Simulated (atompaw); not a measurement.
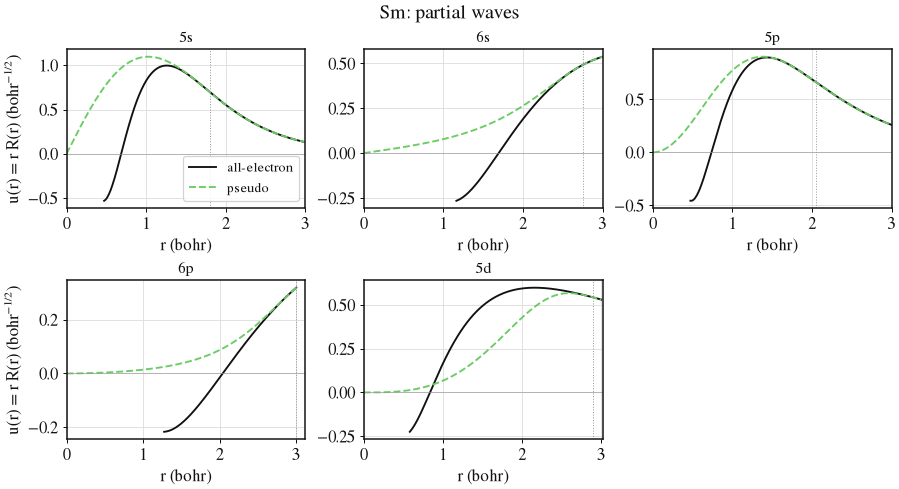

Fig. 1: All-electron valence functions (solid) with their pseudo partners (dashed). Dotted lines mark the matching radii. The innermost oscillations of some all-electron curves aren't drawn. Not drawn: 4f (its pseudo-wave changes sign at least 2 times, faster than the stored points follow). Pseudo-waves: 5s has no node; 6s has no node; 5p has no node; 6p has no node; 5d has no node. 6s and 6p have no node although a lower shell of the same l is in the valence; a PAW or ultrasoft set allows that, since orthogonality runs through the overlap operator. In the spherical-Bessel test 4f stands at 0.014 Ry at the top cutoff of 400 Ry against −0.412 Ry all-electron. The 4f pseudo-wave changes sign at least 2 times inside its radius, so the potential is too hard for plane waves up to 400 Ry. No cutoff can be given, and the search for ghost states has no verdict.

# Sm: pseudopotential generation

System: samarium (Sm, Z = 62), core [Kr] 4d10, reference valence 4f6 5s2 5p6 5d0 6s1.5 6p0 (an ion of charge +0.5), valence charge 16.
Method: PAW (atompaw) potential, LDA (PW92), scalar-relativistic, made with atompaw 4.2.0.5.

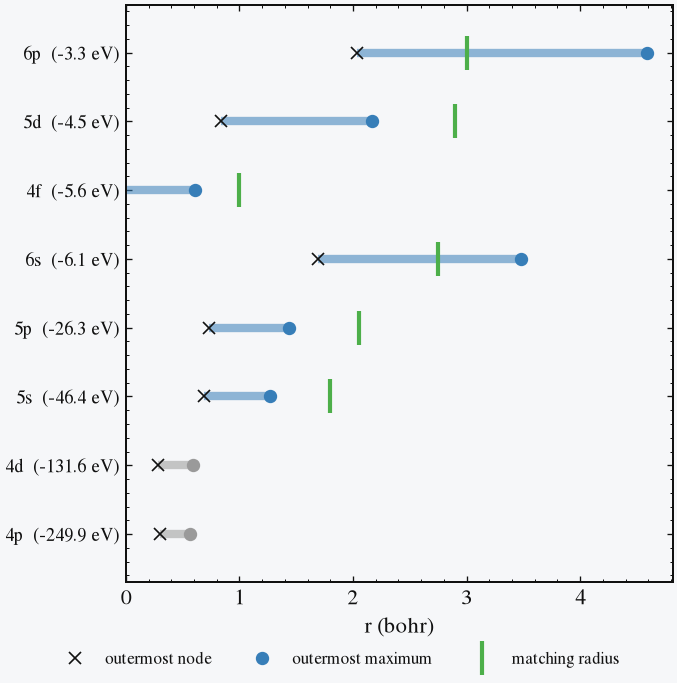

Fig. 2: Outer shells of the all-electron reference atom: each bar runs from the outermost node (or the nucleus) to the outermost maximum of u(r); the tick is the radius chosen for the pseudo-wave. Shells without a tick have no pseudo-wave of their own. Levels, nodes and maxima are from ld1.x, scalar-relativistic.

- Radii against the shells: 5s: 1.80 bohr, outside the maximum; 5p: 2.05 bohr, outside the maximum; 6s: 2.75 bohr, between node and maximum; 4f: 1.00 bohr, outside the maximum; 5d: 2.90 bohr, outside the maximum; 6p: 3.00 bohr, between node and maximum.

Input and output of the run follow.

## The input
```
Sm 62
LDA-PW scalarrelativistic loggrid 2001 logderivrange -5 5 251
6 6 5 4 0 0
6 0 1.5
6 1 0
5 2 0
4 3 6
0 0 0
c
c
c
c
v
v
c
c
c
v
v
c
c
v
v
3
3.00 2.35 2.45 2.18
n
n
y
0.2
n
y
0.15
n
custom polynom2 7 10 vanderbiltortho besselshape
4 1 troulliermartins
1.80
2.75
2.05
3.00
2.90
3.00
1.00
1.00
```

The lines that ask for output files, and the closing END, are left off the end of the input.

Launched with:
```bash
atompaw < Sm.input > Sm.log
```

## Log
```
 Completed calculations for Sm (AE)

 Exchange-correlation type: LDA, Perdew-Wang correlation

 Radial integration grid is logarithmic
 r0 =   1.0892634E-04 h =   6.7534333E-03   n =      2001 rmax =   8.0000000E+01

 Scalar relativistic calculation

 AEatom converged in  31 iterations
   nz     =  62.00
   delta  =       2.807694940806E-15

 All Electron Orbital energies:
  n  l      occupancy      energy
  1  0      2.0000000E+00 -3.4278205E+03
  2  0      2.0000000E+00 -5.6039806E+02
  3  0      2.0000000E+00 -1.2290881E+02
  4  0      2.0000000E+00 -2.4558243E+01
  5  0      2.0000000E+00 -3.4079842E+00
  6  0      1.5000000E+00 -4.5002334E-01
  2  1      6.0000000E+00 -5.0014015E+02
  3  1      6.0000000E+00 -1.0407176E+02
  4  1      6.0000000E+00 -1.8364055E+01
  5  1      6.0000000E+00 -1.9323210E+00
  6  1      0.0000000E+00 -2.4012752E-01
  3  2      1.0000000E+01 -7.8511946E+01
  4  2      1.0000000E+01 -9.6733308E+00
  5  2      0.0000000E+00 -3.3148881E-01
  4  3      6.0000000E+00 -4.1242541E-01

 Total energy
   Total                    :   -20839.81564376566530

 ---
 Completed calculations for Sm (SC)

 Exchange-correlation type: LDA, Perdew-Wang correlation

 Radial integration grid is logarithmic
 r0 =   1.0892634E-04 h =   6.7534333E-03   n =      2001 rmax =   8.0000000E+01

 Scalar relativistic calculation

 SCatom converged in   3 iterations
   nz     =  62.00
   delta  =       4.930392815932E-17

 Valence Electron Orbital energies:
  n  l      occupancy      energy
   5  0      2.0000000E+00 -3.4079842E+00
   6  0      1.5000000E+00 -4.5002334E-01
   5  1      6.0000000E+00 -1.9323210E+00
   6  1      0.0000000E+00 -2.4012752E-01
   5  2      0.0000000E+00 -3.3148881E-01
   4  3      6.0000000E+00 -4.1242541E-01

 Total energy
   Total                    :   -20839.81564376782990
   Valence                  :     -589.21116176369537

 PAW parameters:
       lmax =            3
         rc =    3.0036347465589861
        irc =         1515
   rc_shape =    2.3553505191499102
    rc_vloc =    2.4527552713013980
    rc_core =    2.1867102027404446
   Vloc: Norm-conserving Troullier-Martins with l= 4;e=   1.0000E+00
   Projector type: improved polynomial pseudization + Vanderbilt ortho.
   Bessel compensation charge shape zeroed at   2.3554E+00

 Number of basis functions     8
 No.   n  nodes  l      Energy         Cp coeff         Occ
  1    5    4    0   -0.3407984E+01  0.3779099E+00  0.2000000E+01
  2    6    5    0   -0.4500233E+00  0.5925483E+01  0.1500000E+01
  3    5    3    1   -0.1932321E+01  0.8937087E+00  0.6000000E+01
  4    6    4    1   -0.2401275E+00  0.2000722E+02  0.0000000E+00
  5    5    2    2   -0.3314888E+00 -0.6873268E+02  0.0000000E+00
  6  999    3    2    0.2000000E+00 -0.1607431E+01  0.0000000E+00
  7    4    0    3   -0.4124254E+00  0.1815543E+03  0.6000000E+01
  8  999    1    3    0.1500000E+00  0.3626800E+03  0.0000000E+00

 Eigenvalues of overlap operator (in the basis of projectors):
    1        2.19074862E-01
    2        2.42040598E-01
    3        4.14352905E-01
    4        1.38751786E+01
    5        1.28042890E+02
    6        9.79375167E+02
    7        1.01269118E+04
    8        3.19493293E+05

 Orbital leakage outside PAW augmentation regions
   orb  is_core?  %out_of_sphere
   1 0    T           0.00
   2 0    T           0.00
   3 0    T           0.00
   4 0    T           0.00
   5 0    F           0.52
   6 0    F          77.96
   2 1    T           0.00
   3 1    T           0.00
   4 1    T           0.00
   5 1    F           2.87
   6 1    F          92.79
   3 2    T           0.00
   4 2    T           0.00
   5 2    F          42.11
   4 3    F           1.62

 Summary of PAW energies
   Total valence energy     :   -589.21114811163307
   Smooth energy            :    209.85462770984367
   One center               :   -799.06577582147668
   Smooth kinetic           :    218.45386351155730
   Vloc energy              :     -7.52286224893680
   Smooth exch-corr         :    -15.29478036291610
   One-center xc            :   -440.58879386672993
```

## Results in brief

- outcome: generated; the Bessel test doesn't meet the 4f level
- lowest eigenvalue of the overlap operator S in a Bessel basis (separate test): 0.35 (s channel)
- overlap eigenvalues printed by atompaw (projector basis): 0.219, 0.242, 0.414, 13.9, 128, 979, 1.01e+04, 3.19e+05
- share of each valence orbital outside the PAW sphere: 5s 1 %, 6s 78 %, 5p 3 %, 6p 93 %, 5d 42 %, 4f 2 %
- range over which the phases arctan(r u′/u) at the test radius agree within 0.05 rad (a looser test near the poles than one of phase shifts): s: up to about 0.5 Ry; p: up to about 0.4 Ry; d: up to about 1.4 Ry; f: over the whole range computed
- valence energy, all-electron and PAW: −589.2112 and −589.2111 Ry
- hardware: 1 CPU thread, shared host
- wall time: 9.3 s

## Notes

The largest overlap eigenvalue is huge, which shows projectors of very large norm; these can arise where the partial waves of a channel are much alike inside the sphere. The scattering phases part by more than π/2 and stay apart in s from about 2.3 Ry and p from about 3.6 Ry: a level there is either far displaced or one that only the pseudo-atom has. In the spherical-Bessel test 4f stands at 0.014 Ry at the top cutoff of 400 Ry against −0.412 Ry all-electron. The 4f pseudo-wave changes sign at least 2 times inside its radius, so the potential is too hard for plane waves up to 400 Ry. No cutoff can be given, and the search for ghost states has no verdict.
